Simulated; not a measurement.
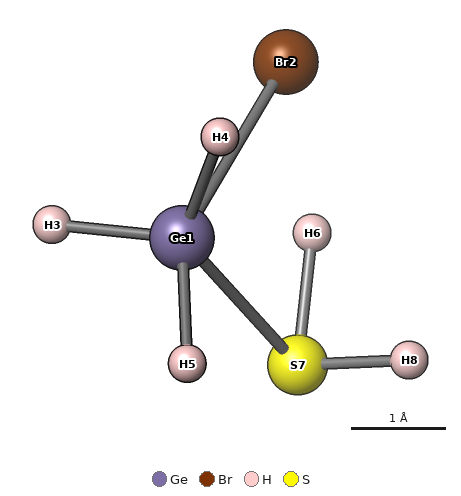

**Figure 1.** The structure as given in the input (ball-and-stick view, seen at a tilt; atoms are numbered from 1 in the order of the input). Sticks mark near contacts. Bond lengths as drawn: Br–Ge 2.80 Å, Ge–H 1.54 to 1.57 Å, Ge–S 2.61 Å and H–S 1.36 to 1.49 Å.

## Run report: GeH₅SBr, molecular dynamics (part 1 of 3)

System: GeH₅SBr.
Method: RKS PBE-D4/def2-SVP.

It belongs to a series of runs on one base structure; here: dynamics from the highest image of the converged band. Figures and captions count atoms from 1; the log counts them from 0 in places.

**Input file**
```yaml
crystal:
  periodic: [false, false, false]
  atoms:
    - { symbol: Ge, position_ang: [-0.397719, 0.118352, -0.90225] }
    - { symbol: Br, position_ang: [1.924138, 1.194318, 0.234348] }
    - { symbol: H, position_ang: [0.423646, -0.7552, -1.872713] }
    - { symbol: H, position_ang: [-0.604886, 1.602931, -1.295235] }
    - { symbol: H, position_ang: [-1.851189, -0.457742, -0.795564] }
    - { symbol: H, position_ang: [1.183074, -0.277656, 1.236186] }
    - { symbol: S, position_ang: [-0.00056, -1.174987, 1.328206] }
    - { symbol: H, position_ang: [-0.676504, -0.250014, 2.067023] }
basis:
  gaussian: { orbitals: def2-SVP }
hamiltonian:
  xc: pbe
  dispersion: d4
md:
  timestep: 0.5
  n_steps: 200
  ensemble: nve
  temperature: 300.0
  initial_velocities: maxwell_boltzmann
  seed: 7697
```

Hardware: 2 threads of Arm Neoverse V1, 24 GiB of memory available, shared host.

Launch command:
```bash
dft run input.yaml --threads 2 --pin off --max-ram 3072MiB --backend cpu --events-out ev --progress --plain --runs-dir out
```

**What the program printed**
```
Engine: dft, aarch64-unknown-linux-gnu
Functional definition: PBE
  parameter kappa = 0.804
  parameter beta = 0.06672455060314922
  exchange = pbe_x(kappa = kappa, mu = beta*pi^2/3)
  correlation = pbe_c(beta = beta)
1191 factors; their error is unknown
mean field evaluation 1: about -137436.8261 eV, gradient 2.5e1 eV
mean field evaluation 2: about -137435.3727 eV, gradient 3.5e1 eV
mean field evaluation 4: about -137437.9750 eV, gradient 3.0e0 eV
mean field evaluation 8: about -137437.9972 eV, gradient 4.1e-2 eV
mean field evaluation 16: about -137437.8947 eV, gradient 1.7e-5 eV
mean field -137437.89468468 eV, -5050.7494709110 hartree, gradient 1.7e-5 eV, S^2 0.000000; 0 other end points of the search recorded, 0 dependent functions left out
the calculation of the forces begins
reference -137437.89471825 eV, -5050.7494721448 hartree; 44, 44 occupied and 63, 63 virtual orbitals, 1191 factors
md step     0: t =     0.00 fs  T =   300.0 K  F+E_penalty+E_count = -137438.09250304 eV  E_kin = 0.232668 eV  conserved = -137437.85983504 eV  (26 SCF iters)
these checks for a lower state are left out or cut short: starts, cluster_reference, orbital_swaps, neighbouring_geometries, increment
1191 factors; their error is unknown
mean field -137437.89338118 eV, -5050.7494230083 hartree, gradient 4.1e-5 eV, S^2 0.000000; 0 other end points of the search recorded, 0 dependent functions left out
the calculation of the forces begins
reference -137437.89341477 eV, -5050.7494242425 hartree; 44, 44 occupied and 63, 63 virtual orbitals, 1191 factors
md step     1: t =     0.50 fs  T =   298.3 K  F+E_penalty+E_count = -137438.09114075 eV  E_kin = 0.231311 eV  conserved = -137437.85982979 eV  (26 SCF iters)
[... from here on the SCF iterations and repeated set-up lines of each step are left out, up to the last step ...]
md step     2: t =     1.00 fs  T =   293.4 K  F+E_penalty+E_count = -137438.08733157 eV  E_kin = 0.227515 eV  conserved = -137437.85981685 eV  (26 SCF iters)
md step     3: t =     1.50 fs  T =   285.6 K  F+E_penalty+E_count = -137438.08128110 eV  E_kin = 0.221484 eV  conserved = -137437.85979731 eV  (26 SCF iters)
md step     4: t =     2.00 fs  T =   275.3 K  F+E_penalty+E_count = -137438.07329900 eV  E_kin = 0.213525 eV  conserved = -137437.85977359 eV  (26 SCF iters)
md step     5: t =     2.50 fs  T =   263.1 K  F+E_penalty+E_count = -137438.06376280 eV  E_kin = 0.204014 eV  conserved = -137437.85974835 eV  (26 SCF iters)
md step     6: t =     3.00 fs  T =   249.3 K  F+E_penalty+E_count = -137438.05307533 eV  E_kin = 0.193351 eV  conserved = -137437.85972434 eV  (26 SCF iters)
md step     7: t =     3.50 fs  T =   234.6 K  F+E_penalty+E_count = -137438.04162135 eV  E_kin = 0.181917 eV  conserved = -137437.85970386 eV  (26 SCF iters)
md step     8: t =     4.00 fs  T =   219.3 K  F+E_penalty+E_count = -137438.02973181 eV  E_kin = 0.170044 eV  conserved = -137437.85968827 eV  (26 SCF iters)
md step     9: t =     4.50 fs  T =   203.7 K  F+E_penalty+E_count = -137438.01766163 eV  E_kin = 0.157984 eV  conserved = -137437.85967723 eV  (26 SCF iters)
md step    10: t =     5.00 fs  T =   188.1 K  F+E_penalty+E_count = -137438.00558799 eV  E_kin = 0.145917 eV  conserved = -137437.85967081 eV  (26 SCF iters)
md step    11: t =     5.50 fs  T =   172.7 K  F+E_penalty+E_count = -137437.99362090 eV  E_kin = 0.133954 eV  conserved = -137437.85966679 eV  (26 SCF iters)
md step    12: t =     6.00 fs  T =   157.5 K  F+E_penalty+E_count = -137437.98183163 eV  E_kin = 0.122169 eV  conserved = -137437.85966310 eV  (26 SCF iters)
md step    13: t =     6.50 fs  T =   142.6 K  F+E_penalty+E_count = -137437.97028450 eV  E_kin = 0.110626 eV  conserved = -137437.85965805 eV  (26 SCF iters)
md step    14: t =     7.00 fs  T =   128.2 K  F+E_penalty+E_count = -137437.95906544 eV  E_kin = 0.099416 eV  conserved = -137437.85964939 eV  (26 SCF iters)
md step    15: t =     7.50 fs  T =   114.3 K  F+E_penalty+E_count = -137437.94830651 eV  E_kin = 0.088669 eV  conserved = -137437.85963800 eV  (26 SCF iters)
md step    16: t =     8.00 fs  T =   101.3 K  F+E_penalty+E_count = -137437.93818997 eV  E_kin = 0.078567 eV  conserved = -137437.85962326 eV  (26 SCF iters)
md step    17: t =     8.50 fs  T =    89.4 K  F+E_penalty+E_count = -137437.92894729 eV  E_kin = 0.069341 eV  conserved = -137437.85960678 eV  (26 SCF iters)
md step    18: t =     9.00 fs  T =    79.0 K  F+E_penalty+E_count = -137437.92084073 eV  E_kin = 0.061251 eV  conserved = -137437.85958960 eV  (26 SCF iters)
md step    19: t =     9.50 fs  T =    70.4 K  F+E_penalty+E_count = -137437.91414158 eV  E_kin = 0.054568 eV  conserved = -137437.85957366 eV  (27 SCF iters)
md step    20: t =    10.00 fs  T =    63.9 K  F+E_penalty+E_count = -137437.90910237 eV  E_kin = 0.049542 eV  conserved = -137437.85956049 eV  (22 SCF iters)
md step    21: t =    10.50 fs  T =    59.8 K  F+E_penalty+E_count = -137437.90593186 eV  E_kin = 0.046380 eV  conserved = -137437.85955171 eV  (21 SCF iters)
md step    22: t =    11.00 fs  T =    58.3 K  F+E_penalty+E_count = -137437.90477238 eV  E_kin = 0.045225 eV  conserved = -137437.85954785 eV  (22 SCF iters)
md step    23: t =    11.50 fs  T =    59.5 K  F+E_penalty+E_count = -137437.90568563 eV  E_kin = 0.046136 eV  conserved = -137437.85954956 eV  (23 SCF iters)
md step    24: t =    12.00 fs  T =    63.3 K  F+E_penalty+E_count = -137437.90864379 eV  E_kin = 0.049087 eV  conserved = -137437.85955676 eV  (23 SCF iters)
md step    25: t =    12.50 fs  T =    69.6 K  F+E_penalty+E_count = -137437.91352912 eV  E_kin = 0.053960 eV  conserved = -137437.85956927 eV  (23 SCF iters)
md step    26: t =    13.00 fs  T =    78.1 K  F+E_penalty+E_count = -137437.92013958 eV  E_kin = 0.060553 eV  conserved = -137437.85958650 eV  (23 SCF iters)
md step    27: t =    13.50 fs  T =    88.4 K  F+E_penalty+E_count = -137437.92820016 eV  E_kin = 0.068593 eV  conserved = -137437.85960731 eV  (22 SCF iters)
md step    28: t =    14.00 fs  T =   100.2 K  F+E_penalty+E_count = -137437.93737947 eV  E_kin = 0.077749 eV  conserved = -137437.85963047 eV  (26 SCF iters)
md step    29: t =    14.50 fs  T =   113.0 K  F+E_penalty+E_count = -137437.94730912 eV  E_kin = 0.087655 eV  conserved = -137437.85965448 eV  (25 SCF iters)
md step    30: t =    15.00 fs  T =   126.3 K  F+E_penalty+E_count = -137437.95760608 eV  E_kin = 0.097928 eV  conserved = -137437.85967809 eV  (26 SCF iters)
md step    31: t =    15.50 fs  T =   139.5 K  F+E_penalty+E_count = -137437.96789495 eV  E_kin = 0.108195 eV  conserved = -137437.85969973 eV  (26 SCF iters)
md step    32: t =    16.00 fs  T =   152.3 K  F+E_penalty+E_count = -137437.97783085 eV  E_kin = 0.118113 eV  conserved = -137437.85971809 eV  (25 SCF iters)
md step    33: t =    16.50 fs  T =   164.3 K  F+E_penalty+E_count = -137437.98711994 eV  E_kin = 0.127387 eV  conserved = -137437.85973247 eV  (26 SCF iters)
md step    34: t =    17.00 fs  T =   175.1 K  F+E_penalty+E_count = -137437.99553441 eV  E_kin = 0.135792 eV  conserved = -137437.85974214 eV  (26 SCF iters)
md step    35: t =    17.50 fs  T =   184.6 K  F+E_penalty+E_count = -137438.00292208 eV  E_kin = 0.143175 eV  conserved = -137437.85974704 eV  (26 SCF iters)
md step    36: t =    18.00 fs  T =   192.7 K  F+E_penalty+E_count = -137438.00920646 eV  E_kin = 0.149459 eV  conserved = -137437.85974779 eV  (25 SCF iters)
md step    37: t =    18.50 fs  T =   199.4 K  F+E_penalty+E_count = -137438.01437718 eV  E_kin = 0.154632 eV  conserved = -137437.85974559 eV  (24 SCF iters)
md step    38: t =    19.00 fs  T =   204.7 K  F+E_penalty+E_count = -137438.01847140 eV  E_kin = 0.158729 eV  conserved = -137437.85974215 eV  (26 SCF iters)
md step    39: t =    19.50 fs  T =   208.6 K  F+E_penalty+E_count = -137438.02154856 eV  E_kin = 0.161810 eV  conserved = -137437.85973882 eV  (26 SCF iters)
md step    40: t =    20.00 fs  T =   211.4 K  F+E_penalty+E_count = -137438.02366555 eV  E_kin = 0.163929 eV  conserved = -137437.85973698 eV  (26 SCF iters)
md step    41: t =    20.50 fs  T =   212.9 K  F+E_penalty+E_count = -137438.02485576 eV  E_kin = 0.165118 eV  conserved = -137437.85973753 eV  (26 SCF iters)
md step    42: t =    21.00 fs  T =   213.2 K  F+E_penalty+E_count = -137438.02511794 eV  E_kin = 0.165378 eV  conserved = -137437.85974012 eV  (27 SCF iters)
md step    43: t =    21.50 fs  T =   212.3 K  F+E_penalty+E_count = -137438.02441948 eV  E_kin = 0.164675 eV  conserved = -137437.85974407 eV  (26 SCF iters)
md step    44: t =    22.00 fs  T =   210.1 K  F+E_penalty+E_count = -137438.02270996 eV  E_kin = 0.162963 eV  conserved = -137437.85974726 eV  (25 SCF iters)
md step    45: t =    22.50 fs  T =   206.6 K  F+E_penalty+E_count = -137438.01994633 eV  E_kin = 0.160198 eV  conserved = -137437.85974827 eV  (26 SCF iters)
md step    46: t =    23.00 fs  T =   201.6 K  F+E_penalty+E_count = -137438.01611807 eV  E_kin = 0.156372 eV  conserved = -137437.85974587 eV  (26 SCF iters)
md step    47: t =    23.50 fs  T =   195.4 K  F+E_penalty+E_count = -137438.01126871 eV  E_kin = 0.151530 eV  conserved = -137437.85973894 eV  (26 SCF iters)
md step    48: t =    24.00 fs  T =   188.0 K  F+E_penalty+E_count = -137438.00550982 eV  E_kin = 0.145782 eV  conserved = -137437.85972755 eV  (26 SCF iters)
md step    49: t =    24.50 fs  T =   179.6 K  F+E_penalty+E_count = -137437.99902141 eV  E_kin = 0.139309 eV  conserved = -137437.85971195 eV  (26 SCF iters)
md step    50: t =    25.00 fs  T =   170.7 K  F+E_penalty+E_count = -137437.99204370 eV  E_kin = 0.132350 eV  conserved = -137437.85969417 eV  (26 SCF iters)
md step    51: t =    25.50 fs  T =   161.4 K  F+E_penalty+E_count = -137437.98485586 eV  E_kin = 0.125180 eV  conserved = -137437.85967555 eV  (25 SCF iters)
md step    52: t =    26.00 fs  T =   152.3 K  F+E_penalty+E_count = -137437.97775271 eV  E_kin = 0.118095 eV  conserved = -137437.85965739 eV  (24 SCF iters)
md step    53: t =    26.50 fs  T =   143.6 K  F+E_penalty+E_count = -137437.97101999 eV  E_kin = 0.111379 eV  conserved = -137437.85964125 eV  (25 SCF iters)
md step    54: t =    27.00 fs  T =   135.8 K  F+E_penalty+E_count = -137437.96491089 eV  E_kin = 0.105283 eV  conserved = -137437.85962809 eV  (25 SCF iters)
md step    55: t =    27.50 fs  T =   129.0 K  F+E_penalty+E_count = -137437.95962951 eV  E_kin = 0.100011 eV  conserved = -137437.85961892 eV  (25 SCF iters)
md step    56: t =    28.00 fs  T =   123.4 K  F+E_penalty+E_count = -137437.95531944 eV  E_kin = 0.095706 eV  conserved = -137437.85961355 eV  (25 SCF iters)
md step    57: t =    28.50 fs  T =   119.2 K  F+E_penalty+E_count = -137437.95206230 eV  E_kin = 0.092450 eV  conserved = -137437.85961186 eV  (25 SCF iters)
md step    58: t =    29.00 fs  T =   116.4 K  F+E_penalty+E_count = -137437.94988145 eV  E_kin = 0.090269 eV  conserved = -137437.85961294 eV  (24 SCF iters)
md step    59: t =    29.50 fs  T =   114.9 K  F+E_penalty+E_count = -137437.94875329 eV  E_kin = 0.089137 eV  conserved = -137437.85961621 eV  (24 SCF iters)
md step    60: t =    30.00 fs  T =   114.8 K  F+E_penalty+E_count = -137437.94862065 eV  E_kin = 0.089000 eV  conserved = -137437.85962054 eV  (26 SCF iters)
md step    61: t =    30.50 fs  T =   115.8 K  F+E_penalty+E_count = -137437.94940931 eV  E_kin = 0.089784 eV  conserved = -137437.85962507 eV  (25 SCF iters)
md step    62: t =    31.00 fs  T =   117.9 K  F+E_penalty+E_count = -137437.95104260 eV  E_kin = 0.091414 eV  conserved = -137437.85962873 eV  (26 SCF iters)
md step    63: t =    31.50 fs  T =   121.0 K  F+E_penalty+E_count = -137437.95345434 eV  E_kin = 0.093823 eV  conserved = -137437.85963124 eV  (26 SCF iters)
md step    64: t =    32.00 fs  T =   125.0 K  F+E_penalty+E_count = -137437.95659559 eV  E_kin = 0.096963 eV  conserved = -137437.85963228 eV  (26 SCF iters)
md step    65: t =    32.50 fs  T =   130.0 K  F+E_penalty+E_count = -137437.96043728 eV  E_kin = 0.100805 eV  conserved = -137437.85963246 eV  (25 SCF iters)
md step    66: t =    33.00 fs  T =   135.8 K  F+E_penalty+E_count = -137437.96496515 eV  E_kin = 0.105333 eV  conserved = -137437.85963234 eV  (25 SCF iters)
md step    67: t =    33.50 fs  T =   142.5 K  F+E_penalty+E_count = -137437.97017040 eV  E_kin = 0.110538 eV  conserved = -137437.85963260 eV  (26 SCF iters)
md step    68: t =    34.00 fs  T =   150.1 K  F+E_penalty+E_count = -137437.97603630 eV  E_kin = 0.116402 eV  conserved = -137437.85963440 eV  (26 SCF iters)
md step    69: t =    34.50 fs  T =   158.4 K  F+E_penalty+E_count = -137437.98252206 eV  E_kin = 0.122883 eV  conserved = -137437.85963875 eV  (26 SCF iters)
md step    70: t =    35.00 fs  T =   167.5 K  F+E_penalty+E_count = -137437.98954768 eV  E_kin = 0.129901 eV  conserved = -137437.85964645 eV  (25 SCF iters)
md step    71: t =    35.50 fs  T =   177.1 K  F+E_penalty+E_count = -137437.99698249 eV  E_kin = 0.137325 eV  conserved = -137437.85965784 eV  (24 SCF iters)
md step    72: t =    36.00 fs  T =   186.9 K  F+E_penalty+E_count = -137438.00464075 eV  E_kin = 0.144968 eV  conserved = -137437.85967259 eV  (25 SCF iters)
md step    73: t =    36.50 fs  T =   196.8 K  F+E_penalty+E_count = -137438.01228677 eV  E_kin = 0.152597 eV  conserved = -137437.85968999 eV  (25 SCF iters)
md step    74: t =    37.00 fs  T =   206.2 K  F+E_penalty+E_count = -137438.01964946 eV  E_kin = 0.159941 eV  conserved = -137437.85970853 eV  (24 SCF iters)
md step    75: t =    37.50 fs  T =   215.0 K  F+E_penalty+E_count = -137438.02644606 eV  E_kin = 0.166720 eV  conserved = -137437.85972601 eV  (24 SCF iters)
md step    76: t =    38.00 fs  T =   222.6 K  F+E_penalty+E_count = -137438.03241176 eV  E_kin = 0.172671 eV  conserved = -137437.85974047 eV  (25 SCF iters)
md step    77: t =    38.50 fs  T =   229.0 K  F+E_penalty+E_count = -137438.03732929 eV  E_kin = 0.177578 eV  conserved = -137437.85975094 eV  (25 SCF iters)
md step    78: t =    39.00 fs  T =   233.8 K  F+E_penalty+E_count = -137438.04105110 eV  E_kin = 0.181295 eV  conserved = -137437.85975584 eV  (25 SCF iters)
md step    79: t =    39.50 fs  T =   236.9 K  F+E_penalty+E_count = -137438.04351596 eV  E_kin = 0.183761 eV  conserved = -137437.85975510 eV  (24 SCF iters)
md step    80: t =    40.00 fs  T =   238.5 K  F+E_penalty+E_count = -137438.04475139 eV  E_kin = 0.185002 eV  conserved = -137437.85974969 eV  (25 SCF iters)
md step    81: t =    40.50 fs  T =   238.7 K  F+E_penalty+E_count = -137438.04486370 eV  E_kin = 0.185124 eV  conserved = -137437.85974001 eV  (25 SCF iters)
md step    82: t =    41.00 fs  T =   237.6 K  F+E_penalty+E_count = -137438.04402241 eV  E_kin = 0.184294 eV  conserved = -137437.85972794 eV  (25 SCF iters)
md step    83: t =    41.50 fs  T =   235.6 K  F+E_penalty+E_count = -137438.04243495 eV  E_kin = 0.182720 eV  conserved = -137437.85971476 eV  (25 SCF iters)
md step    84: t =    42.00 fs  T =   232.9 K  F+E_penalty+E_count = -137438.04032274 eV  E_kin = 0.180621 eV  conserved = -137437.85970195 eV  (24 SCF iters)
md step    85: t =    42.50 fs  T =   229.8 K  F+E_penalty+E_count = -137438.03789826 eV  E_kin = 0.178207 eV  conserved = -137437.85969080 eV  (26 SCF iters)
md step    86: t =    43.00 fs  T =   226.5 K  F+E_penalty+E_count = -137438.03534701 eV  E_kin = 0.175665 eV  conserved = -137437.85968178 eV  (25 SCF iters)
md step    87: t =    43.50 fs  T =   223.2 K  F+E_penalty+E_count = -137438.03281744 eV  E_kin = 0.173142 eV  conserved = -137437.85967509 eV  (24 SCF iters)
md step    88: t =    44.00 fs  T =   220.2 K  F+E_penalty+E_count = -137438.03041704 eV  E_kin = 0.170747 eV  conserved = -137437.85967046 eV  (26 SCF iters)
md step    89: t =    44.50 fs  T =   217.3 K  F+E_penalty+E_count = -137438.02821600 eV  E_kin = 0.168548 eV  conserved = -137437.85966800 eV  (26 SCF iters)
md step    90: t =    45.00 fs  T =   214.8 K  F+E_penalty+E_count = -137438.02625321 eV  E_kin = 0.166587 eV  conserved = -137437.85966657 eV  (26 SCF iters)
md step    91: t =    45.50 fs  T =   212.6 K  F+E_penalty+E_count = -137438.02454861 eV  E_kin = 0.164883 eV  conserved = -137437.85966559 eV  (26 SCF iters)
md step    92: t =    46.00 fs  T =   210.8 K  F+E_penalty+E_count = -137438.02311451 eV  E_kin = 0.163450 eV  conserved = -137437.85966442 eV  (26 SCF iters)
```

Run time: the PBE-D4/def2-SVP dynamics run behind this (8 atoms in its input) took 5.6 min of wall time on 2 threads of Arm Neoverse V1. The machine was shared with other jobs. The program was a development build.
